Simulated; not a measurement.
## Geometry relaxation, with input and output: AlH5O3

The run: geometry relaxation of AlH5O3. Method and program: RKS PBE0-D4/def2-SVPD.

The input holds or restrains some coordinates. It belongs to a series of runs on one base structure; here: pulled along the bonds that form and break, towards end B. Figures and captions count atoms from 1; the log counts them from 0 in places.

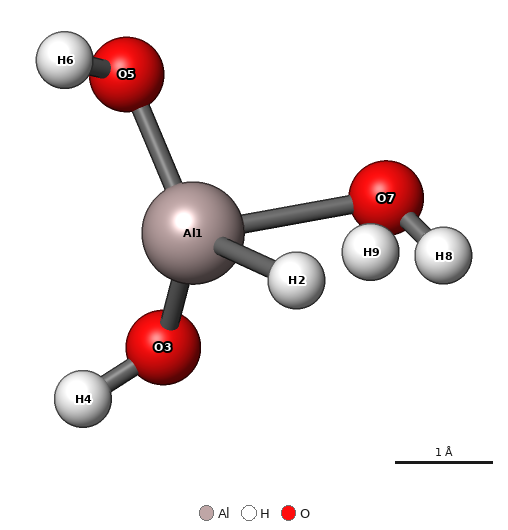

*The structure as given in the input (ball-and-stick view, seen at a tilt; atoms are numbered from 1 in the order of the input). Sticks mark near contacts.*

Bond lengths as drawn: Al–H 1.91 Å, Al–O 1.78 to 2.08 Å and H–O 1.01 Å.

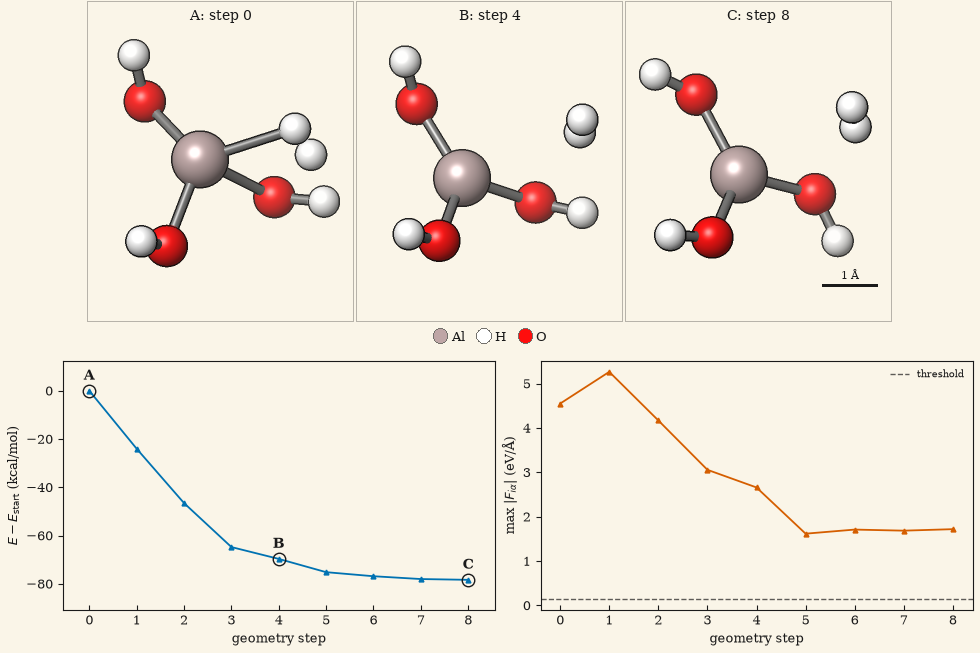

*Frames of the restrained relaxation (ball-and-stick view, seen at a tilt) above the curves, on which the letters mark them (the first geometry is step 0 here and step 1 in the log).*

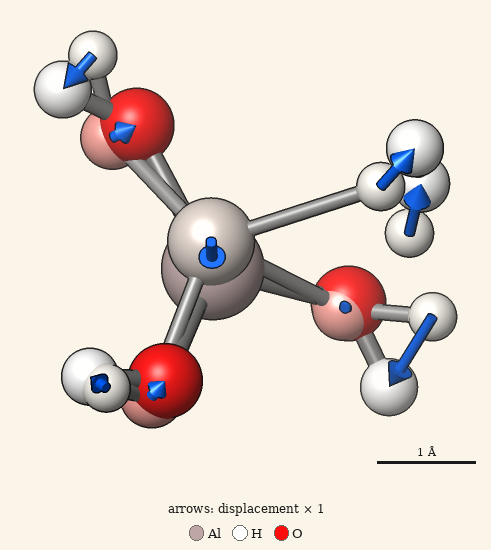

*Start (faint) and end (solid) with the displacements as blue arrows, at true length (ball-and-stick view, seen at a tilt). The two geometries are laid on each other by the best rigid fit.*

The largest move after the best rigid fit is that of H8, 0.96 Å. By element the largest moves are H 0.96 Å, Al 0.57 Å, O 0.32 Å. Distances before and after: Al1–H2 1.910 → 2.757 Å, Al1–O7 2.080 → 1.747 Å, H2–H9 1.003 → 0.721 Å, Al1–O5 1.780 → 1.701 Å. New bonds form: H2–H9 (1.00 → 0.72 Å). Among the angles that change: O3–Al1–O7 96.8° → 118.2°, Al1–O5–H6 109.5° → 127.5°, Al1–O3–H4 109.5° → 126.9°. After 8 geometry steps the energy has fallen by 78.3 kcal/mol. Largest force component: 4.5 eV/Å at the start, 1.7 eV/Å at the end. (Atoms are counted from 1 in the order of the input.)

The input that produced these results follows, with the program's output.

## Input file
```yaml
crystal:
  periodic: [false, false, false]
  atoms:
    - { symbol: Al, position_ang: [0.0, 0.0, 0.0] }
    - { symbol: H, position_ang: [0.0, 0.0, 1.91] }
    - { symbol: O, position_ang: [1.5415, 0.0, -0.89] }
    - { symbol: H, position_ang: [1.8414, -0.9519, -1.0449] }
    - { symbol: O, position_ang: [-1.5415, 0.0, -0.89] }
    - { symbol: H, position_ang: [-2.0512, -0.8467, -0.6815] }
    - { symbol: O, position_ang: [0.0932, 1.9717, 0.6559] }
    - { symbol: H, position_ang: [0.4919, 2.0, 1.5834] }
    - { symbol: H, position_ang: [0.0471, 0.9963, 1.8084] }
basis:
  gaussian: { orbitals: def2-SVPD }
hamiltonian:
  xc: pbe0
  dispersion: d4
relax:
  f_tol: 0.15
  max_steps: 25
  restrain:
    - { distance: [0, 6], at: 1.78, k: 30.0 }
    - { distance: [8, 1], at: 0.66, k: 30.0 }
    - { distance: [0, 1], at: 2.76, k: 30.0 }
    - { distance: [8, 6], at: 2.21, k: 30.0 }
```

Run as:
```bash
dft run input.yaml --threads 4 --pin off --max-ram 5120MiB --backend cpu --events-out ev --progress --plain --runs-dir out
```

## Log
```
The last accepted step is kept in [file] (removed where the run ends without a failure and the disk answers)
Engine: dft, aarch64-unknown-linux-gnu
Functional definition: PBE0
  parameter a = 0.25
  parameter kappa = 0.804
  parameter beta = 0.06672455060314922
  exchange = (1 - a)*pbe_x(kappa = kappa, mu = beta*pi^2/3) + a*exact_x
  correlation = pbe_c(beta = beta)
1120 factors; their error is unknown
mean field evaluation 1: about -12788.3617 eV, gradient 9.0e1 eV
mean field evaluation 2: about -12702.4615 eV, gradient 2.1e2 eV
mean field evaluation 4: about -12802.8047 eV, gradient 2.3e1 eV
mean field evaluation 8: about -12803.7704 eV, gradient 2.4e-1 eV
mean field evaluation 16: about -12803.8440 eV, gradient 7.2e-5 eV
mean field -12803.84402967 eV, -470.5325893333 hartree, gradient 1.3e-5 eV, S^2 0.000000; 0 other end points of the search recorded, 0 dependent functions left out
the calculation of the forces begins
reference -12803.84407119 eV, -470.5325908589 hartree; 21, 21 occupied and 112, 112 virtual orbitals, 1120 factors
relax step   1: F+E_penalty+E_count = -12803.96311176 eV  Δ(F+E_penalty+E_count) = +0.000e0 eV  max|allowed force component| = 4.549e0 eV/Å  E_restraint = 21.28633197 eV  max|allowed force component, restraints' pulls added| = 2.637e1 eV/Å  Δτ_max = 0.0000 Å  (28 SCF iters, accepted)
  distance Al 0 - O 6 = 2.0800 Å
  distance H 8 - H 1 = 1.0026 Å
  distance Al 0 - H 1 = 1.9100 Å
  distance H 8 - O 6 = 1.5106 Å
these checks for a lower state are left out or cut short: starts, cluster_reference, orbital_swaps, neighbouring_geometries, increment
1120 factors; their error is unknown
mean field -12804.89469375 eV, -470.5712005261 hartree, gradient 1.5e-5 eV, S^2 0.000000; 0 other end points of the search recorded, 0 dependent functions left out
the calculation of the forces begins
reference -12804.89473391 eV, -470.5712020019 hartree; 21, 21 occupied and 112, 112 virtual orbitals, 1120 factors
relax step   2: F+E_penalty+E_count = -12805.00490350 eV  Δ(F+E_penalty+E_count) = -1.042e0 eV  max|allowed force component| = 5.265e0 eV/Å  E_restraint = 8.16000913 eV  max|allowed force component, restraints' pulls added| = 1.489e1 eV/Å  Δτ_max = 0.1948 Å  (37 SCF iters, accepted)
  distance Al 0 - O 6 = 1.9938 Å
  distance H 8 - H 1 = 0.8155 Å
  distance Al 0 - H 1 = 2.2386 Å
  distance H 8 - O 6 = 1.7603 Å
these checks for a lower state are left out or cut short: starts, cluster_reference, orbital_swaps, neighbouring_geometries, increment
1120 factors; their error is unknown
mean field evaluation 32: about -12805.8697 eV, gradient 8.8e-4 eV
mean field -12805.86970668 eV, -470.6070315904 hartree, gradient 9.3e-6 eV, S^2 0.000000; 0 other end points of the search recorded, 0 dependent functions left out
the calculation of the forces begins
reference -12805.86974523 eV, -470.6070330070 hartree; 21, 21 occupied and 112, 112 virtual orbitals, 1120 factors
relax step   3: F+E_penalty+E_count = -12805.98149660 eV  Δ(F+E_penalty+E_count) = -9.766e-1 eV  max|allowed force component| = 4.169e0 eV/Å  E_restraint = 1.67270765 eV  max|allowed force component, restraints' pulls added| = 8.040e0 eV/Å  Δτ_max = 0.1948 Å  (35 SCF iters, accepted)
  distance Al 0 - O 6 = 1.8732 Å
  distance H 8 - H 1 = 0.7085 Å
  distance Al 0 - H 1 = 2.5108 Å
  distance H 8 - O 6 = 2.0141 Å
these checks for a lower state are left out or cut short: starts, cluster_reference, orbital_swaps, neighbouring_geometries, increment
1120 factors; their error is unknown
mean field -12806.66052153 eV, -470.6360935000 hartree, gradient 6.9e-6 eV, S^2 0.000000; 0 other end points of the search recorded, 0 dependent functions left out
the calculation of the forces begins
reference -12806.66055919 eV, -470.6360948838 hartree; 21, 21 occupied and 112, 112 virtual orbitals, 1120 factors
relax step   4: F+E_penalty+E_count = -12806.77177279 eV  Δ(F+E_penalty+E_count) = -7.903e-1 eV  max|allowed force component| = 3.056e0 eV/Å  E_restraint = 0.04445532 eV  max|allowed force component, restraints' pulls added| = 2.241e0 eV/Å  Δτ_max = 0.1946 Å  (35 SCF iters, accepted)
  distance Al 0 - O 6 = 1.7498 Å
  distance H 8 - H 1 = 0.6922 Å
  distance Al 0 - H 1 = 2.7394 Å
  distance H 8 - O 6 = 2.1858 Å
these checks for a lower state are left out or cut short: starts, cluster_reference, orbital_swaps, neighbouring_geometries, increment
1120 factors; their error is unknown
mean field -12806.87085602 eV, -470.6438231499 hartree, gradient 6.2e-6 eV, S^2 0.000000; 0 other end points of the search recorded, 0 dependent functions left out
the calculation of the forces begins
reference -12806.87089287 eV, -470.6438245040 hartree; 21, 21 occupied and 112, 112 virtual orbitals, 1120 factors
relax step   5: F+E_penalty+E_count = -12806.98451084 eV  Δ(F+E_penalty+E_count) = -2.127e-1 eV  max|allowed force component| = 2.658e0 eV/Å  E_restraint = 0.10104394 eV  max|allowed force component, restraints' pulls added| = 1.834e0 eV/Å  Δτ_max = 0.1951 Å  (36 SCF iters, accepted)
  distance Al 0 - O 6 = 1.7535 Å
  distance H 8 - H 1 = 0.7262 Å
  distance Al 0 - H 1 = 2.7849 Å
  distance H 8 - O 6 = 2.2421 Å
these checks for a lower state are left out or cut short: starts, cluster_reference, orbital_swaps, neighbouring_geometries, increment
1120 factors; their error is unknown
mean field -12807.11032576 eV, -470.6526235004 hartree, gradient 5.6e-6 eV, S^2 0.000000; 0 other end points of the search recorded, 0 dependent functions left out
the calculation of the forces begins
reference -12807.11036273 eV, -470.6526248592 hartree; 21, 21 occupied and 112, 112 virtual orbitals, 1120 factors
relax step   6: F+E_penalty+E_count = -12807.22294459 eV  Δ(F+E_penalty+E_count) = -2.384e-1 eV  max|allowed force component| = 1.617e0 eV/Å  E_restraint = 0.07697382 eV  max|allowed force component, restraints' pulls added| = 4.525e-1 eV/Å  Δτ_max = 0.2000 Å  (34 SCF iters, accepted)
  distance Al 0 - O 6 = 1.7462 Å
  distance H 8 - H 1 = 0.7212 Å
  distance Al 0 - H 1 = 2.7644 Å
  distance H 8 - O 6 = 2.2251 Å
these checks for a lower state are left out or cut short: starts, cluster_reference, orbital_swaps, neighbouring_geometries, increment
1120 factors; their error is unknown
mean field evaluation 64: about -12807.1838 eV, gradient 7.3e-4 eV
mean field -12807.18379173 eV, -470.6553233250 hartree, gradient 5.4e-6 eV, S^2 0.000000; 0 other end points of the search recorded, 0 dependent functions left out
the calculation of the forces begins
reference -12807.18382854 eV, -470.6553246777 hartree; 21, 21 occupied and 112, 112 virtual orbitals, 1120 factors
relax step   7: F+E_penalty+E_count = -12807.29591124 eV  Δ(F+E_penalty+E_count) = -7.297e-2 eV  max|allowed force component| = 1.709e0 eV/Å  E_restraint = 0.07366327 eV  max|allowed force component, restraints' pulls added| = 4.196e-1 eV/Å  Δτ_max = 0.2000 Å  (34 SCF iters, accepted)
  distance Al 0 - O 6 = 1.7467 Å
  distance H 8 - H 1 = 0.7207 Å
  distance Al 0 - H 1 = 2.7587 Å
  distance H 8 - O 6 = 2.2206 Å
these checks for a lower state are left out or cut short: starts, cluster_reference, orbital_swaps, neighbouring_geometries, increment
1120 factors; their error is unknown
mean field -12807.23434604 eV, -470.6571811616 hartree, gradient 5.2e-6 eV, S^2 0.000000; 0 other end points of the search recorded, 0 dependent functions left out
the calculation of the forces begins
reference -12807.23438300 eV, -470.6571825201 hartree; 21, 21 occupied and 112, 112 virtual orbitals, 1120 factors
relax step   8: F+E_penalty+E_count = -12807.34641448 eV  Δ(F+E_penalty+E_count) = -5.050e-2 eV  max|allowed force component| = 1.685e0 eV/Å  E_restraint = 0.07360530 eV  max|allowed force component, restraints' pulls added| = 2.179e-1 eV/Å  Δτ_max = 0.2000 Å  (35 SCF iters, accepted)
  distance Al 0 - O 6 = 1.7483 Å
  distance H 8 - H 1 = 0.7216 Å
  distance Al 0 - H 1 = 2.7577 Å
  distance H 8 - O 6 = 2.2205 Å
these checks for a lower state are left out or cut short: starts, cluster_reference, orbital_swaps, neighbouring_geometries, increment
1120 factors; their error is unknown
mean field -12807.24874621 eV, -470.6577103583 hartree, gradient 1.8e-5 eV, S^2 0.000000; 0 other end points of the search recorded, 0 dependent functions left out
the calculation of the forces begins
reference -12807.24878312 eV, -470.6577117148 hartree; 21, 21 occupied and 112, 112 virtual orbitals, 1120 factors
relax step   9: F+E_penalty+E_count = -12807.36053936 eV  Δ(F+E_penalty+E_count) = -1.412e-2 eV  max|allowed force component| = 1.718e0 eV/Å  E_restraint = 0.07355394 eV  max|allowed force component, restraints' pulls added| = 2.067e-2 eV/Å  Δτ_max = 0.1103 Å  (29 SCF iters, accepted)
  distance Al 0 - O 6 = 1.7475 Å
  distance H 8 - H 1 = 0.7214 Å
  distance Al 0 - H 1 = 2.7573 Å
  distance H 8 - O 6 = 2.2185 Å
1120 factors; their error is unknown
mean field evaluation 96: about -12807.2487 eV, gradient 9.8e-5 eV
mean field -12807.24874621 eV, -470.6577103583 hartree, gradient 1.9e-5 eV, S^2 0.000000; 1 other end points of the search recorded, 0 dependent functions left out
the calculation of the forces begins
reference -12807.24878312 eV, -470.6577117148 hartree; 21, 21 occupied and 112, 112 virtual orbitals, 1120 factors
Total energy: -12807.36057627 eV, -470.6618200370 hartree
Atom 0 at    -0.000754     0.526798    -0.207013 Å, force    -0.009991     0.813564     0.559729 eV/Å
Atom 1 at    -0.148961    -0.237748     2.438026 Å, force    -0.042945    -1.718279     0.504859 eV/Å
Atom 2 at     1.496935    -0.148687    -0.668996 Å, force    -0.006495    -0.014544    -0.011781 eV/Å
Atom 3 at     1.633343    -0.935780    -1.194543 Å, force     0.006673     0.011904     0.012736 eV/Å
Atom 4 at    -1.538942    -0.099721    -0.574149 Å, force    -0.001008    -0.003436     0.014339 eV/Å
Atom 5 at    -1.741889    -0.917484    -1.024206 Å, force     0.004709     0.006792    -0.009422 eV/Å
Atom 6 at     0.011842     2.038638     0.669305 Å, force     0.015768    -0.681446    -0.657995 eV/Å
Atom 7 at     0.841532     2.498253     0.806667 Å, force     0.003998     0.019997    -0.000110 eV/Å
Atom 8 at    -0.130705     0.445131     2.206209 Å, force     0.029291     1.565448    -0.412356 eV/Å
Dipole moment:     0.233092    -0.441899    -0.242296 e Å
```

## Trajectory as extended XYZ (Å, eV, eV/Å), 9 frames, from step=1 to step=9
```
9
Properties=species:S:1:pos:R:3:forces:R:3 step=1 energy=-12803.96311
Al    0.0000    0.0000    0.0000    0.3339   4.5495  -0.6668
H     0.0000    0.0000    1.9100    0.0638   0.2541   0.0102
O     1.5415    0.0000   -0.8900   -0.5137  -3.1785   0.8805
H     1.8414   -0.9519   -1.0449   -0.2567   2.0762  -0.0340
O    -1.5415    0.0000   -0.8900    0.0772  -2.8376   1.7770
H    -2.0512   -0.8467   -0.6815    0.6566   1.8728  -0.7410
O     0.0932    1.9717    0.6559    0.2558  -2.0696   1.8923
H     0.4919    2.0000    1.5834    0.5139   1.9379  -1.8828
H     0.0471    0.9963    1.8084   -1.1309  -2.6048  -1.2355
9
Properties=species:S:1:pos:R:3:forces:R:3 step=2 energy=-12805.00490
Al    0.0042    0.1151   -0.1374    0.2606   5.2647  -0.0139
H     0.0027    0.0430    2.1000    0.0154  -0.1749   0.2653
O     1.5586   -0.0164   -0.8986   -0.3059  -2.2741   0.6080
H     1.8405   -0.9461   -1.0461    0.0853   1.0394  -0.2200
O    -1.5577   -0.0142   -0.8956    0.1467  -2.0176   1.1931
H    -2.0479   -0.8406   -0.6830    0.1885   1.0164  -0.5473
O     0.1067    1.9769    0.5685    0.7763  -2.0513   2.1168
H     0.4867    2.0172    1.5379   -0.6560   0.8062  -3.3913
H     0.0287    0.8346    1.9056   -0.5111  -1.6088  -0.0108
9
Properties=species:S:1:pos:R:3:forces:R:3 step=3 energy=-12805.98150
Al    0.0101    0.2675   -0.2586    0.0546   4.1689   0.2680
H     0.0007    0.0362    2.2415   -0.0474  -2.6372   1.0095
O     1.5661   -0.0385   -0.8964   -0.1413  -1.1316   0.3827
H     1.8409   -0.9458   -1.0487    0.2326   0.0797  -0.2916
O    -1.5616   -0.0328   -0.8900    0.3395  -0.9126   0.6252
H    -2.0461   -0.8380   -0.6842   -0.1087   0.1901  -0.2631
O     0.1281    1.9847    0.4804    0.7172  -1.7531   2.3939
H     0.4659    2.0209    1.4672   -0.8530   0.3947  -3.6332
H     0.0184    0.7152    2.0402   -0.1934   1.6009  -0.4915
9
Properties=species:S:1:pos:R:3:forces:R:3 step=4 energy=-12806.77177
Al    0.0125    0.4419   -0.3450    0.3036   1.2328  -0.3684
H     0.0000   -0.0251    2.3544    0.0459  -3.0563   1.0909
O     1.5867   -0.0624   -0.8805   -0.7980  -0.2602   0.4815
H     1.8353   -0.9684   -1.0579    0.0318  -0.0587  -0.1995
O    -1.5589   -0.0408   -0.8781    0.6744  -0.1818   0.4300
H    -2.0341   -0.8468   -0.6778    0.0098   0.0256  -0.1334
O     0.1264    2.0007    0.4416   -0.0604  -0.5951   0.3328
H     0.4585    2.0365    1.3523   -0.0386   0.3690  -0.8850
H    -0.0040    0.6338    2.1422   -0.1685   2.5248  -0.7489
9
Properties=species:S:1:pos:R:3:forces:R:3 step=5 energy=-12806.98451
Al    0.0236    0.5175   -0.3646   -0.1213   2.6584   1.3383
H     0.0325   -0.1308    2.3439    0.3141  -1.4040   0.6310
O     1.4966   -0.0745   -0.7833    1.8344  -1.5252  -0.4663
H     1.6970   -0.9812   -1.0391    0.0193   0.4215  -0.0440
O    -1.4537   -0.0440   -0.8260   -1.5410  -0.9365  -0.2359
H    -1.9013   -0.8683   -0.6377   -0.0194   0.1507  -0.1990
O     0.0881    2.0728    0.4426   -0.1807  -0.6969  -0.2105
H     0.5549    2.1665    1.2769    0.0867   0.1916  -0.3524
H    -0.1152    0.5114    2.0386   -0.3922   1.1404  -0.4612
9
Properties=species:S:1:pos:R:3:forces:R:3 step=6 energy=-12807.22294
Al    0.0051    0.5652   -0.3166    0.0089   0.8734   0.5220
H     0.0384   -0.1409    2.3559    0.4293  -1.6166   0.6643
O     1.5066   -0.1273   -0.7040    0.2611  -0.3315  -0.0257
H     1.6537   -0.9867   -1.1052   -0.0464   0.2099   0.0333
O    -1.4904   -0.0649   -0.8018   -0.2849  -0.2053   0.0899
H    -1.8676   -0.9454   -0.7622    0.1621   0.2463  -0.1027
O     0.0214    2.0935    0.5278   -0.0251  -0.6588  -0.3504
H     0.6944    2.2797    1.1890   -0.0187   0.0843  -0.3250
H    -0.1392    0.4962    2.0685   -0.4863   1.3982  -0.5057
9
Properties=species:S:1:pos:R:3:forces:R:3 step=7 energy=-12807.29591
Al    0.0114    0.5580   -0.2738    0.0563   0.6708   0.4207
H    -0.0796   -0.1723    2.3850    0.2874  -1.7090   0.6093
O     1.5162   -0.1302   -0.7069   -0.0275  -0.1232   0.0162
H     1.6417   -0.9472   -1.1940   -0.0308   0.1598   0.0710
O    -1.5046   -0.0780   -0.7080   -0.1531  -0.2608   0.0787
H    -1.8000   -0.9861   -0.8174    0.1822   0.3663  -0.0425
O     0.0160    2.0774    0.5878    0.3774  -0.5630  -0.2947
H     0.8178    2.3575    1.0522   -0.3723  -0.0590  -0.3781
H    -0.1966    0.4902    2.1263   -0.3196   1.5182  -0.4807
9
Properties=species:S:1:pos:R:3:forces:R:3 step=8 energy=-12807.34641
Al    0.0081    0.5449   -0.2395   -0.0792   0.7542   0.6769
H    -0.1352   -0.2276    2.4039    0.0909  -1.6846   0.5586
O     1.5131   -0.1565   -0.6378   -0.0274  -0.0580  -0.1236
H     1.6396   -0.9111   -1.2140    0.0238   0.0480   0.0680
O    -1.5329   -0.0823   -0.5976   -0.0240  -0.1707  -0.0815
H    -1.7630   -0.9547   -0.9225    0.0820   0.2179   0.0297
O     0.0100    2.0600    0.6329    0.2402  -0.6007  -0.5905
H     0.8546    2.4512    0.8794   -0.2004  -0.0395  -0.0976
H    -0.1719    0.4455    2.1465   -0.1058   1.5334  -0.4400
9
Properties=species:S:1:pos:R:3:forces:R:3 step=9 energy=-12807.36054
Al   -0.0008    0.5268   -0.2070   -0.0100   0.8136   0.5597
H    -0.1490   -0.2377    2.4380   -0.0429  -1.7183   0.5049
O     1.4969   -0.1487   -0.6690   -0.0065  -0.0145  -0.0118
H     1.6333   -0.9358   -1.1945    0.0067   0.0119   0.0127
O    -1.5389   -0.0997   -0.5741   -0.0010  -0.0034   0.0143
H    -1.7419   -0.9175   -1.0242    0.0047   0.0068  -0.0094
O     0.0118    2.0386    0.6693    0.0158  -0.6814  -0.6580
H     0.8415    2.4983    0.8067    0.0040   0.0200  -0.0001
H    -0.1307    0.4451    2.2062    0.0293   1.5654  -0.4124
```

## Key numbers

| quantity | value |
| --- | --- |
| outcome | converged under the restraints of the input |
| total energy | −12807.3606 eV |
| mean-field energy | −12807.2488 eV |
| largest force (length of the vector) at the end, held atoms and coordinates included | 1.791 eV/Å |
| hardware | 4 threads of Arm Neoverse V2, 24 GiB of memory available, shared host |
| wall time | 14 s (CPU time 51 s) |
| peak memory | 0.29 GiB |
